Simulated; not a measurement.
# TiO2: relaxing the atoms and phonons

Aim: for TiO2, 2 runs in a chain (relaxing the atoms and phonons).

Program: an electronic-structure code. Level of theory: DFT r2SCAN, scalar-relativistic, plane waves, PAW. These are calculated values, not measurements.

**1. The starting structure**

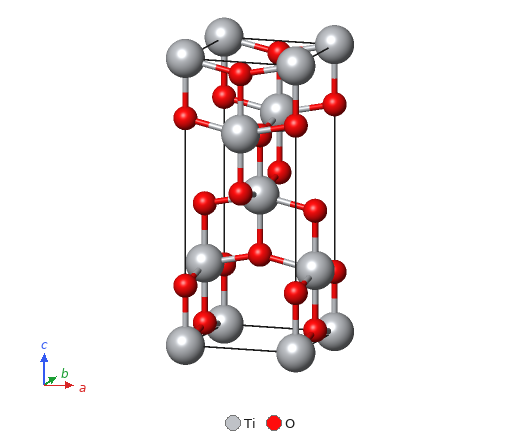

Start, viewed slightly off an axis; titanium light grey, oxygen red. Atoms on the faces are drawn again on the opposite ones. The cell drawn here is the conventional one.

Structure file:

```cif
data_structure
_symmetry_space_group_name_H-M 'I4_1/amd:1'
_symmetry_Int_Tables_number 141
_cell_length_a 3.8069
_cell_length_b 3.8069
_cell_length_c 9.5146
_cell_angle_alpha 90.000
_cell_angle_beta 90.000
_cell_angle_gamma 90.000
_cell_volume 137.89
loop_
_atom_site_label
_atom_site_type_symbol
_atom_site_symmetry_multiplicity
_atom_site_Wyckoff_symbol
_atom_site_fract_x
_atom_site_fract_y
_atom_site_fract_z
_atom_site_occupancy
Ti1 Ti 4 a 0.00000 0.00000 0.00000 1
O1 O 8 e 0.00000 0.00000 0.20810 1
```

**2. Relaxing the atoms: TiO2, no spin**

File input.yaml:

```yaml
crystal:
  lattice:
    - [-1.9034526, 1.9034526, 4.7573]
    - [1.9034526, -1.9034526, 4.7573]
    - [1.9034526, 1.9034526, -4.7573]
  atoms:
    - { symbol: Ti, position: [0.0, 0.0, 0.0] }
    - { symbol: Ti, position: [0.75, 0.25, 0.5] }
    - { symbol: O, position: [0.2081, 0.2081, 0.0] }
    - { symbol: O, position: [0.9581, 0.4581, 0.5] }
    - { symbol: O, position: [0.5419, 0.0419, 0.5] }
    - { symbol: O, position: [0.7919, 0.7919, 0.0] }
scf:
  occupations: { method: fixed }
output:
  forces: true
  stress: true
hamiltonian:
  xc: r2scan
kpoints:
  mp_grid: { grid: [6, 6, 6] }
relax:
  f_tol: 0.001
```

Command:

```console
$ dft run input.yaml --threads 8 --pin off --max-ram 20480MiB --backend cpu --events-out ev --progress --plain --runs-dir out
```

The program printed, cut to the lines that bear on the results:

```text
Warning: output.stress: scf.convergence.dr2_threshold = 1e-9 eV (the default of a walk held to its f_tol) is looser than the 6e-10 eV advised for a printed stress (1e-10 eV for each atom of the cell: 6). What an SCF threshold leaves in a stress goes as its square root, and in the free [...]
Warning: RAYON_NUM_THREADS=8 ignored (pool sized by the plan → 8); use --threads N
[...]
Pseudopotentials: kind: paw
Pseudopotential: Ti, paw, valence charge 12, recommended cutoff 500 eV (meta_gga), Ti.paw
Pseudopotential: O, paw, valence charge 6, recommended cutoff 500 eV (meta_gga), O.paw
Functional definition: r2SCAN
[...]
Crystal: 6 atoms, lattice volume = 68.945 Å³
Basis set: ecut = 500 eV, 1701 PW (Γ), FFT grids on a1+a3, a2+a3, a3, exchange–correlation on 120×120×160 points (64 copies of the dense FFT grid, shifted against one another)
Bands: 30, of which v1, the nominal top of the filled ones, is band 24 counted from 1 (23 counted from 0)
Symmetry: 16 space group operations
Space group: I41/amd (ITA 141), of the structure as read, at distance tolerance 4.1e-5 Å
k-points: 30 of 216
[...]
SCF iter   1: F=—  HF=-7292.636849 eV  |F-HF|=—  |Δ(HF+E_count)|=         —  Δρ=2.71e-2  dr2=5.95e-1  dr2_τ=3.90e-1  ethr=1.77e-3  ⟨swp⟩=4.0  Hψ=3356  notcnv=0  defer=70
[...]
relax step   1: F+E_penalty+E_count = -7292.65512596 eV  Δ(F+E_penalty+E_count) = +0.000e0 eV  max|allowed force component| = 9.200e-3 eV/Å  Δτ_max = 0.0000 Å  (8 SCF iters, dr2 threshold 1.00e-7 eV, accepted)
[...]
relax step   3: F+E_penalty+E_count = -7292.65513653 eV  Δ(F+E_penalty+E_count) = -2.837e-6 eV  max|allowed force component| = 4.762e-5 eV/Å  Δτ_max = 0.0003 Å  (5 SCF iters, accepted)
[...]
SCF iter   2: F=-7292.655137 eV  HF=-7292.655137 eV  |F-HF|=7.28e-11  |Δ(HF+E_count)|=  1.91e-10  Δρ=6.18e-7  dr2=7.00e-11  dr2_τ=1.46e-11  ethr=1.00e-12  ⟨swp⟩=4.0  Hψ=2339  notcnv=0
[...]
SCF converged after 2 iterations
Free energy (F): -7292.655137 eV
[...]
E sigma→0 (E₀):  -7292.655137 eV
Fermi energy:    6.762290 eV
[...]
--- Forces (eV/Å), atoms counted from 1 ---
  atom   1  Ti     0.00000000     0.00000000     0.00000000
  atom   2  Ti     0.00000000     0.00000000     0.00000000
  atom   3  O     -0.00000000    -0.00000000     0.00005123
  atom   4  O      0.00000000     0.00000000     0.00005123
  atom   5  O     -0.00000000     0.00000000    -0.00005123
  atom   6  O      0.00000000     0.00000000    -0.00005123
[...]
--- Stress (GPa, compression-positive) ---
       -2.832073       0.000000      -0.000000
        0.000000      -2.832073      -0.000000
        0.000000       0.000000      -0.743346
  P = ⅓ Tr σ = -2.1358 GPa (-21.358 kbar)
--- Relaxed structure (3 steps of the walk, 3 accepted, 0 SCFs on fresh bases) ---
  F+E_penalty+E_count = -7292.65513653 eV   max|allowed force component| = 4.762e-5 eV/Å
  atoms:
    - { symbol: Ti, position: [7.410708419987685e-37, 2.6349185493289557e-37, 1.004562696931664e-36] }
    - { symbol: Ti, position: [0.75, 0.24999999999999997, 0.49999999999999994] }
    - { symbol: O, position: [0.20815996311896237, 0.20815996311896237, -9.716262150650518e-37] }
    - { symbol: O, position: [0.9581599631189623, 0.4581599631189624, 0.5] }
    - { symbol: O, position: [0.5418400368810378, 0.04184003688103761, 0.5] }
    - { symbol: O, position: [0.7918400368810377, 0.7918400368810377, 2.1408713213297767e-37] }
```

It took 5.6 s on 8 threads of Intel Xeon Platinum 8259CL at 2.50GHz (Skylake/Cascade Lake), shared host; peak memory 0.68 GiB.

Step by step:

```csv
step,energy from step 1 (eV/cell),largest force component (eV/Å)
1,0.0000,0.0092
2,0.0000,0.0047
3,0.0000,0.0000
```

Step 1 is the start.

(Part 1 of 2 ends here.)
